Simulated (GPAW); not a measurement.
# Local fields in the sheet polarisability of MoSeS (multilayer of trigonal-prismatic sheets)

Wanted: the sheet polarisability of MoSeS (multilayer of trigonal-prismatic sheets), with cost.

Method: LDA and many-body steps on it, plane waves, in GPAW 26.7.0.

## Step 1: The structure

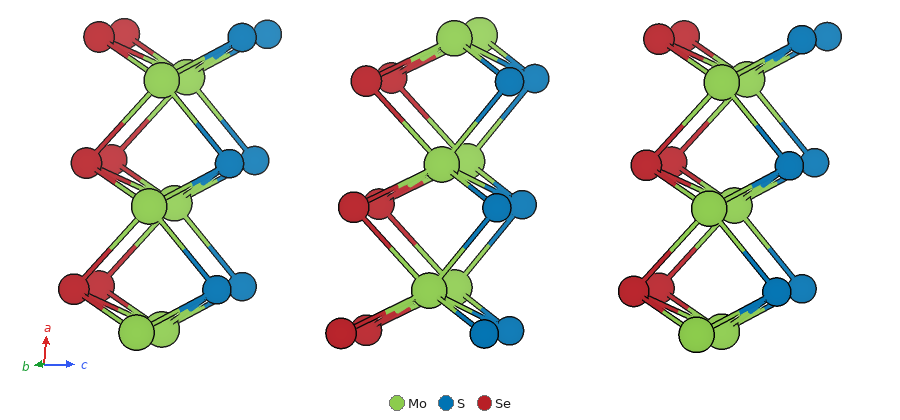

The cell as given, from the side, with the c axis across the page (molybdenum green, sulfur blue, selenium red). 3×2×1 cells are drawn.

The cell holds 9 atoms: 3 Mo, 3 S and 3 Se. Cell: a = 3.178 Å, b = 3.178 Å, c = 26.800 Å, α = 90.0°, β = 90.0°, γ = 120.0°. Vacuum lies along c.

Coordinates:

```xyz
9
Lattice="3.1783 0.0000 0.0000 -1.5892 2.7525 0.0000 0.0000 0.0000 26.8000" Properties=species:S:1:pos:R:3
Mo    0.0000    1.8350    7.1740
S     1.5892    0.9175    8.6935
Se    1.5892    0.9175    5.4842
Mo    1.5892    0.9175   13.4578
S     0.0000    1.8350   14.9776
Se    0.0000    1.8350   11.7647
Mo    0.0000    1.8350   19.7420
S     1.5892    0.9175   21.2577
Se    1.5892    0.9175   18.0484
```

The structure was relaxed with LDA. The runs that relaxed it are not among those shown.

## Step 2: Empty states on the mesh, 9×9×1 mesh, 157 bands

This step: GPAW 26.7.0; DFT, LDA, plane waves, PAW.

The sums over transitions need many empty states on a uniform mesh; this step solves for them.

Contents of run.py:

```python
import json
import numpy as np
from gpaw.mpi import world
from gpaw import GPAW

calc = GPAW('gs.gpw').fixed_density(kpts={'size': (9, 9, 1), 'gamma': True},
    nbands=183,
    convergence={'bands': 157},
    txt='nscf.txt')
calc.write('full.gpw', mode='all')
res = {}
kpts = calc.get_ibz_k_points()
res['kpts'] = kpts
res['eigenvalues'] = [calc.get_eigenvalues(kpt=k) for k in range(len(kpts))]
res['n_electrons'] = calc.get_number_of_electrons()

if world.rank == 0:
    with open('result.json', 'w') as f:
        json.dump(res, f, default=lambda x: x.tolist())
```

Run with:

```
$ mpirun -n 12 gpaw python run.py
```

Numbers of over 12 decimals in the logs are rounded to 6 here.

The program printed:

```text
Diagonalizing LCAO Hamiltonian
Converting LCAO to pw mode
convergence criteria:
- Maximum integral of absolute [eigenst]ate change: 4e-08 eV^2 / valence electron
maximum number of iterations: 100

SCF iterations
|iter     |     time |      energy | eigst |  dens |
|iter:   1|  |             | +3.54 |       |
|iter:   2|  |             | +2.33 |       |
|iter:   3|  |             | +1.32 |       |
[...]
|iter:  13|  |             | -6.52 |       |
|iter:  14|  |             | -7.21 |       |
|iter:  15|  |             | -7.46c|       |
SCF steps: 15
  __  _  _
 | _ |_)|_||  |
 |__||  | ||/\| - 26.7.0

Input parameters:
  mode=PW(ecut=450.000000),
  convergence={'bands': 157},
  gpts=array([ 16,  16, 135]),
  kpts=MonkhorstPack(size=(9, 9, 1), gamma=True),
  maxiter=100,
  nbands=183,
  occupations=Occupations(name='fermi-dirac', width=0.001, fixmagmom=False),
  parallel={},
  xc=XC(name='LDA')
# Writing to full.gpw (mode='all')
  [... matrices ...]

timing:  # [seconds]
  Total: 0.073  # ━━━━━━━━━━━━━━━━━━━━━━━━━━━━━━━━━━━━━━━━━━━━━━━━━━━━━━━━━━━
```

Wall time 27 s (12 MPI ranks of Arm Neoverse V2, shared host); peak memory 3.3 GiB.

This step gave:

| Item | Value |
| --- | --- |
| gap | 0.6393 eV |
| k of the valence top | 0, 0, 0 |
| k of the conduction bottom | 0.3333, 0.3333, 0 |
| least direct gap | 0.8485 eV |
| k points computed | 12 |
| lowest point of the top converged band, above the valence top | 30.40 eV |

On this mesh the gap is 0.639 eV.

## Step 3: RPA response

The response function is computed on a frequency grid, with local fields up to the given cutoff.

This step: linear response, RPA, on LDA, plane waves, PAW.

Contents of run.py:

```python
import json
import numpy as np
from gpaw.mpi import world
from gpaw.response.df import DielectricFunction

df = DielectricFunction('full.gpw',
    ecut=50,
    nbands=157,
    eta=0.2,
    frequencies={'type': 'nonlinear', 'domega0': 0.05, 'omega2': 10.0},
    intraband=False,
    truncation='2D',
    txt='df.txt')
res = {'optical': {}, 'eels': []}
for d in 'x':
    y0, y = df.get_polarizability(direction=d, xc='RPA', filename=None)
    res['optical'][d] = [y0.real, y0.imag, y.real, y.imag]
res['w'] = df.get_frequencies()
for q_c in [[0.1111111111, 0, 0], [0.2222222222, 0, 0], [0.4444444444, 0, 0], [0.7777777778, 0, 0], [1.2222222222, 0, 0]]:
    res['eels'].append(df.get_eels_spectrum(q_c=q_c, xc='RPA', filename=None))

if world.rank == 0:
    with open('result.json', 'w') as f:
        json.dump(res, f, default=lambda x: x.tolist())
```

Run with:

```
$ mpirun -n 12 gpaw python run.py
```

The program printed:

```text
Using integrator: PointIntegrator
NonLinearFrequencyDescriptor(from 0.000 to 93.791 eV, 385 points)
Nonperiodic BCs:  [False False  True]
Using integrator: PointIntegrator
NonLinearFrequencyDescriptor(from 0.000 to 93.791 eV, 385 points)
Nonperiodic BCs:  [False False  True]

Calculating chi0 body with:
    Ground state adapter containing:
    Number of spins: 1
    Number of kpoints: 81
    Number of irreducible kpoints: 12
    Number of completely occupied states: 39
    Number of partially occupied states: 39
    Occupied states memory: 20.56640625 M / cpu

    Linear response parametrization:
    q_c: [0.0, 0.0, 0.0]
    Number of frequency points: 385
    Planewave cutoff: 50.0
    Number of bands: 157
    Number of planewaves: 169
    Broadening (eta): 0.2
    comm.size: 12
    kncomm.size: 12
    blockcomm.size: 1

    Memory estimate of potentially large arrays:
        chi0_wGG: 167.785416 M / cpu
Integrating chi0 body.

Symmetries of q_c:
    Direct symmetries (Uq -> q): 6
    Indirect symmetries (TUq -> q): 6
In total 12 allowed symmetries.

  [... matrices ...]
12 groups of equivalent kpoints. 85.185185% reduction.

Integral kind: spectral function

Calculating chi0 optical extensions with:
    Ground state adapter containing:
    Number of spins: 1
    Number of kpoints: 81
    Number of irreducible kpoints: 12
    Number of completely occupied states: 39
    Number of partially occupied states: 39
    Occupied states memory: 20.56640625 M / cpu

    Linear response parametrization:
    Number of frequency points: 385
    Planewave cutoff: 50.0
    Number of bands: 157
    Number of planewaves: 169
    Broadening (eta): 0.2
Integrating chi0 head and wings.

Symmetries of q_c:
    Direct symmetries (Uq -> q): 6
    Indirect symmetries (TUq -> q): 6
In total 12 allowed symmetries.

  [... matrices ...]
12 groups of equivalent kpoints. 85.185185% reduction.

Integral kind: spectral function wings

Calculating chi0 body with:
    Ground state adapter containing:
    Number of spins: 1
    Number of kpoints: 81
    Number of irreducible kpoints: 12
    Number of completely occupied states: 39
    Number of partially occupied states: 39
    Occupied states memory: 20.56640625 M / cpu

    Linear response parametrization:
    q_c: [0.1111111111, 0.0, 0.0]
    Number of frequency points: 385
    Planewave cutoff: 50.0
    Number of bands: 157
    Number of planewaves: 175
    Broadening (eta): 0.2
    comm.size: 12
    kncomm.size: 12
    blockcomm.size: 1

    Memory estimate of potentially large arrays:
        chi0_wGG: 179.910660 M / cpu
Integrating chi0 body.

Symmetries of q_c:
    Direct symmetries (Uq -> q): 2
    Indirect symmetries (TUq -> q): 0
In total 2 allowed symmetries.

  [... matrices ...]
45 groups of equivalent kpoints. 44.444444% reduction.

Integral kind: spectral function

[... 4 further calls ...]
```

Wall time 55 s (12 MPI ranks); peak memory 11 GiB; 11 min of CPU time.

Numbers from this step:

```yaml
static_polarisability_of_the_sheet_a: 20.22
the_same_without_local_fields: 21.42
```

The static value is 20.22.

The Im polarisability of the sheet has structure finer than the step of the table below, so its rows give means over 2.5 eV, whole bins alone (the curve runs from 0 to 39.8 eV). Peaks (eV: height): xx, no local fields 3.00: 31.9; xx, local fields 3.00: 31.9.

RPA, broadening 0.2 eV. Table of Im polarisability of the sheet by photon energy; means over each step:

| photon energy (eV) | xx, no local fields (Å) | xx, local fields (Å) |
| --- | --- | --- |
| 2.5 | 19.0 | 18.3 |
| 5.0 | 17.0 | 16.2 |
| 7.5 | 6.29 | 6.19 |
| 10.0 | 6.59 | 5.60 |
| 12.5 | 4.35 | 3.71 |
| 15.0 | 2.53 | 2.20 |
| 17.5 | 1.17 | 1.36 |
| 20.0 | 0.563 | 0.917 |
| 22.5 | 0.333 | 0.569 |
| 25.0 | 0.228 | 0.359 |
| 27.5 | 0.158 | 0.228 |
| 30.0 | 0.129 | 0.166 |
| 32.5 | 0.110 | 0.139 |
| 35.0 | 0.137 | 0.113 |
| 37.5 | 1.21 | 0.128 |

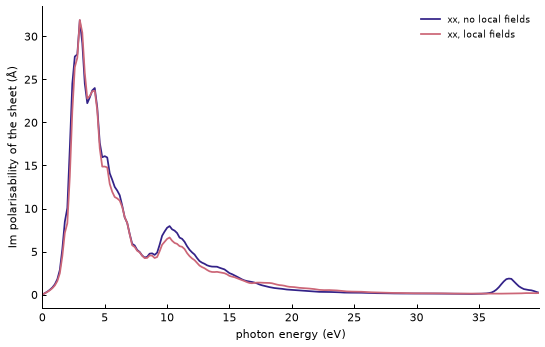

Im polarisability of the sheet, plotted against photon energy.

## Step 4: RPA response, local-field cutoff (9×9×1 mesh, 157 bands, screening to 5 eV, broadening 0.2 eV)

run.py: that of step 3 with these lines changed.

```diff
@@ -6,3 +6,3 @@
 df = DielectricFunction('full.gpw',
-    ecut=50,
+    ecut=5,
     nbands=157,
@@ -18,3 +18,3 @@
 res['w'] = df.get_frequencies()
-for q_c in [[0.1111111111, 0, 0], [0.2222222222, 0, 0], [0.4444444444, 0, 0], [0.7777777778, 0, 0], [1.2222222222, 0, 0]]:
+for q_c in [[0.4444444444, 0, 0]]:
     res['eels'].append(df.get_eels_spectrum(q_c=q_c, xc='RPA', filename=None))
```

Run with:

```
$ mpirun -n 12 gpaw python run.py
```

The program printed:

```text
Using integrator: PointIntegrator
NonLinearFrequencyDescriptor(from 0.000 to 93.791 eV, 385 points)
Nonperiodic BCs:  [False False  True]
Using integrator: PointIntegrator
NonLinearFrequencyDescriptor(from 0.000 to 93.791 eV, 385 points)
Nonperiodic BCs:  [False False  True]

Calculating chi0 body with:
    Ground state adapter containing:
    Number of spins: 1
    Number of kpoints: 81
    Number of irreducible kpoints: 12
    Number of completely occupied states: 39
    Number of partially occupied states: 39
    Occupied states memory: 20.56640625 M / cpu

    Linear response parametrization:
    q_c: [0.0, 0.0, 0.0]
    Number of frequency points: 385
    Planewave cutoff: 5.0
    Number of bands: 157
    Number of planewaves: 9
    Broadening (eta): 0.2
    comm.size: 12
    kncomm.size: 12
    blockcomm.size: 1

    Memory estimate of potentially large arrays:
        chi0_wGG: 0.475845 M / cpu
Integrating chi0 body.

Symmetries of q_c:
    Direct symmetries (Uq -> q): 6
    Indirect symmetries (TUq -> q): 6
In total 12 allowed symmetries.

  [... matrices ...]
12 groups of equivalent kpoints. 85.185185% reduction.

Integral kind: spectral function

Calculating chi0 optical extensions with:
    Ground state adapter containing:
    Number of spins: 1
    Number of kpoints: 81
    Number of irreducible kpoints: 12
    Number of completely occupied states: 39
    Number of partially occupied states: 39
    Occupied states memory: 20.56640625 M / cpu

    Linear response parametrization:
    Number of frequency points: 385
    Planewave cutoff: 5.0
    Number of bands: 157
    Number of planewaves: 9
    Broadening (eta): 0.2
Integrating chi0 head and wings.

Symmetries of q_c:
    Direct symmetries (Uq -> q): 6
    Indirect symmetries (TUq -> q): 6
In total 12 allowed symmetries.

  [... matrices ...]
12 groups of equivalent kpoints. 85.185185% reduction.

Integral kind: spectral function wings

Calculating chi0 body with:
    Ground state adapter containing:
    Number of spins: 1
    Number of kpoints: 81
    Number of irreducible kpoints: 12
    Number of completely occupied states: 39
    Number of partially occupied states: 39
    Occupied states memory: 20.56640625 M / cpu

    Linear response parametrization:
    q_c: [0.4444444444, 0.0, 0.0]
    Number of frequency points: 385
    Planewave cutoff: 5.0
    Number of bands: 157
    Number of planewaves: 5
    Broadening (eta): 0.2
    comm.size: 12
    kncomm.size: 12
    blockcomm.size: 1

    Memory estimate of potentially large arrays:
        chi0_wGG: 0.146866 M / cpu
Integrating chi0 body.

Symmetries of q_c:
    Direct symmetries (Uq -> q): 2
    Indirect symmetries (TUq -> q): 0
In total 2 allowed symmetries.

  [... matrices ...]
45 groups of equivalent kpoints. 44.444444% reduction.

Integral kind: spectral function
```

Run time: 12 s. Hardware: 12 MPI ranks; peak memory 5.1 GiB; 2.4 min of CPU time.

This step gave:

| Quantity | Value |
| --- | --- |
| static polarisability of the sheet (Å) | 21.42 |
| the same without local fields | 21.42 |

The static value is 21.42.

## Step 5: RPA response, fewer bands (9×9×1 mesh, 44 bands, screening to 50 eV, broadening 0.2 eV)

run.py: that of step 4 with these lines changed.

```diff
@@ -6,4 +6,4 @@
 df = DielectricFunction('full.gpw',
-    ecut=5,
-    nbands=157,
+    ecut=50,
+    nbands=44,
     eta=0.2,
@@ -18,3 +18,3 @@
 res['w'] = df.get_frequencies()
-for q_c in [[0.4444444444, 0, 0]]:
+for q_c in []:
     res['eels'].append(df.get_eels_spectrum(q_c=q_c, xc='RPA', filename=None))
```

Run with:

```
$ mpirun -n 12 gpaw python run.py
```

The program printed:

```text
Using integrator: PointIntegrator
NonLinearFrequencyDescriptor(from 0.000 to 64.273 eV, 352 points)
Nonperiodic BCs:  [False False  True]
Using integrator: PointIntegrator
NonLinearFrequencyDescriptor(from 0.000 to 64.273 eV, 352 points)
Nonperiodic BCs:  [False False  True]

Calculating chi0 body with:
    Ground state adapter containing:
    Number of spins: 1
    Number of kpoints: 81
    Number of irreducible kpoints: 12
    Number of completely occupied states: 39
    Number of partially occupied states: 39
    Occupied states memory: 20.56640625 M / cpu

    Linear response parametrization:
    q_c: [0.0, 0.0, 0.0]
    Number of frequency points: 352
    Planewave cutoff: 50.0
    Number of bands: 44
    Number of planewaves: 169
    Broadening (eta): 0.2
    comm.size: 12
    kncomm.size: 12
    blockcomm.size: 1

    Memory estimate of potentially large arrays:
        chi0_wGG: 153.40380859375 M / cpu
Integrating chi0 body.

Symmetries of q_c:
    Direct symmetries (Uq -> q): 6
    Indirect symmetries (TUq -> q): 6
In total 12 allowed symmetries.

  [... matrices ...]
12 groups of equivalent kpoints. 85.185185% reduction.

Integral kind: spectral function

Calculating chi0 optical extensions with:
    Ground state adapter containing:
    Number of spins: 1
    Number of kpoints: 81
    Number of irreducible kpoints: 12
    Number of completely occupied states: 39
    Number of partially occupied states: 39
    Occupied states memory: 20.56640625 M / cpu

    Linear response parametrization:
    Number of frequency points: 352
    Planewave cutoff: 50.0
    Number of bands: 44
    Number of planewaves: 169
    Broadening (eta): 0.2
Integrating chi0 head and wings.

Symmetries of q_c:
    Direct symmetries (Uq -> q): 6
    Indirect symmetries (TUq -> q): 6
In total 12 allowed symmetries.

  [... matrices ...]
12 groups of equivalent kpoints. 85.185185% reduction.

Integral kind: spectral function wings
```

Wall time 5.3 s (12 MPI ranks); peak memory 7.5 GiB.

Numbers from this step:

| Property | Result |
| --- | --- |
| static polarisability of the sheet (Å) | 12.28 |
| the same without local fields | 12.81 |

## Step 6: RPA response, scissors (9×9×1 mesh, 157 bands, screening to 50 eV, broadening 0.2 eV)

run.py: that of step 5 with these lines changed.

```diff
@@ -7,3 +7,3 @@
     ecut=50,
-    nbands=44,
+    nbands=157,
     eta=0.2,
@@ -12,2 +12,3 @@
     truncation='2D',
+    eshift=1.5,
     txt='df.txt')
```

Run with:

```
$ mpirun -n 12 gpaw python run.py
```

The program printed:

```text
Using integrator: PointIntegrator
NonLinearFrequencyDescriptor(from 0.000 to 93.791 eV, 385 points)
Nonperiodic BCs:  [False False  True]
Using integrator: PointIntegrator
NonLinearFrequencyDescriptor(from 0.000 to 93.791 eV, 385 points)
Nonperiodic BCs:  [False False  True]

Calculating chi0 body with:
    Ground state adapter containing:
    Number of spins: 1
    Number of kpoints: 81
    Number of irreducible kpoints: 12
    Number of completely occupied states: 39
    Number of partially occupied states: 39
    Occupied states memory: 20.56640625 M / cpu

[...]
Number of spins: 1
    Number of kpoints: 81
    Number of irreducible kpoints: 12
    Number of completely occupied states: 39
    Number of partially occupied states: 39
    Occupied states memory: 20.56640625 M / cpu

    Linear response parametrization:
    Number of frequency points: 385
    Planewave cutoff: 50.0
    Number of bands: 157
    Number of planewaves: 169
    Broadening (eta): 0.2
Integrating chi0 head and wings.

Symmetries of q_c:
    Direct symmetries (Uq -> q): 6
    Indirect symmetries (TUq -> q): 6
In total 12 allowed symmetries.

  [... matrices ...]
12 groups of equivalent kpoints. 85.185185% reduction.

Integral kind: spectral function wings
```

Run time: 9.2 s. Hardware: 12 MPI ranks; peak memory 9.7 GiB; 1.8 min of CPU time.

Numbers from this step:

```
static polarisability of the sheet (Å) : 14.53
the same without local fields          : 15.25
```

The static value is 14.53.

The Im polarisability of the sheet has structure finer than the step of the table below, so its rows give means over 2.5 eV, whole bins alone (the curve runs from 0 to 39.8 eV). Peaks (eV: height): xx, no local fields 4.60: 31.3; xx, local fields 4.60: 32.2.

RPA, broadening 0.2 eV. Im polarisability of the sheet against photon energy; means over each step:

| photon energy (eV) | xx, no local fields (Å) | xx, local fields (Å) |
| --- | --- | --- |
| 2.5 | 3.88 | 3.30 |
| 5.0 | 24.5 | 24.3 |
| 7.5 | 11.8 | 11.1 |
| 10.0 | 5.15 | 4.84 |
| 12.5 | 6.55 | 5.53 |
| 15.0 | 3.44 | 2.90 |
| 17.5 | 1.89 | 1.75 |
| 20.0 | 0.844 | 1.25 |
| 22.5 | 0.450 | 0.769 |
| 25.0 | 0.284 | 0.484 |
| 27.5 | 0.201 | 0.309 |
| 30.0 | 0.142 | 0.200 |
| 32.5 | 0.126 | 0.165 |
| 35.0 | 0.0985 | 0.128 |
| 37.5 | 0.557 | 0.116 |

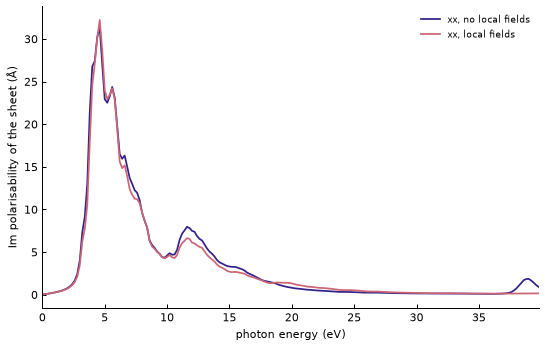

Im polarisability of the sheet, plotted against photon energy.

## Step 7: RPA response, unknown integration mode (9×9×1 mesh, 157 bands, screening to 30 eV, broadening 0.2 eV)

run.py: that of step 6 with these lines changed.

```diff
@@ -6,3 +6,3 @@
 df = DielectricFunction('full.gpw',
-    ecut=50,
+    ecut=30,
     nbands=157,
@@ -12,3 +12,3 @@
     truncation='2D',
-    eshift=1.5,
+    integrationmode='gaussian',
     txt='df.txt')
```

Run with:

```
$ mpirun -n 12 gpaw python run.py
```

The program printed:

```text

--- the script ended with ---
ValueError: Integration mode "gaussian" not implemented.
```

The job ended after 12 s (12 MPI ranks; peak memory 1.9 GiB).

The run stopped with an error after 12 s.

The program's words: ValueError: Integration mode "gaussian" not implemented.

The fault put into this input: unknown integration mode.

## Step 8: The runs together

Times are wall times on 12 MPI ranks of Arm Neoverse V2, shared host, good to a factor of about two.

The polarisability of a sheet is α = (ε − 1) L / 4π, with L the height of the cell, and does not depend on L.

```csv
run,static polarisability (Å),without local fields,time
RPA response,20.22,21.42,55 s
"RPA response, local-field cutoff (9×9×1 mesh, 157 bands, screening to 5 eV, broadening 0.2 eV)",21.42,21.42,12 s
"RPA response, fewer bands (9×9×1 mesh, 44 bands, screening to 50 eV, broadening 0.2 eV)",12.28,12.81,5.3 s
"RPA response, scissors (9×9×1 mesh, 157 bands, screening to 50 eV, broadening 0.2 eV)",14.53,15.25,9.2 s
```

## Step 9: What came out

```
RPA response                                                                                   : static polarisability (Å) 20.22
RPA response, local-field cutoff (9×9×1 mesh, 157 bands, screening to 5 eV, broadening 0.2 eV) : static polarisability (Å) 21.42
RPA response, fewer bands (9×9×1 mesh, 44 bands, screening to 50 eV, broadening 0.2 eV)        : static polarisability (Å) 12.28
RPA response, scissors (9×9×1 mesh, 157 bands, screening to 50 eV, broadening 0.2 eV)          : static polarisability (Å) 14.53
```

In the optical limit the electronic static polarisability (Å) is 20.22, against 21.42 without local fields. RPA response, local-field cutoff (9×9×1 mesh, 157 bands, screening to 5 eV, broadening 0.2 eV): static polarisability (Å) = 21.42. RPA response, fewer bands (9×9×1 mesh, 44 bands, screening to 50 eV, broadening 0.2 eV): static polarisability (Å) = 12.28. RPA response, scissors (9×9×1 mesh, 157 bands, screening to 50 eV, broadening 0.2 eV): static polarisability (Å) = 14.53. ε(0) converges slowly with a Γ-centred mesh, and this one is not shown settled. Unless a shift is named, the levels are those of the density functional, and only a kernel with a long-range part can bind an exciton.

[Paths, hosts, dates, memory and timing lines, banners, echoed tables and standing remarks are left out of the program output.]

[Logs are printed without paths, hosts, clocks, repeated set-up lines and the standing remarks that a program may print on its own settings, such as how far it seeks lower states.]

[Runs of the session that timed out or met a known fault of the program may be left out.]

[Hosts, paths, dates, database ids (printed as entryN), source tags and the programs' standing remarks are cut or masked in the printed files.]
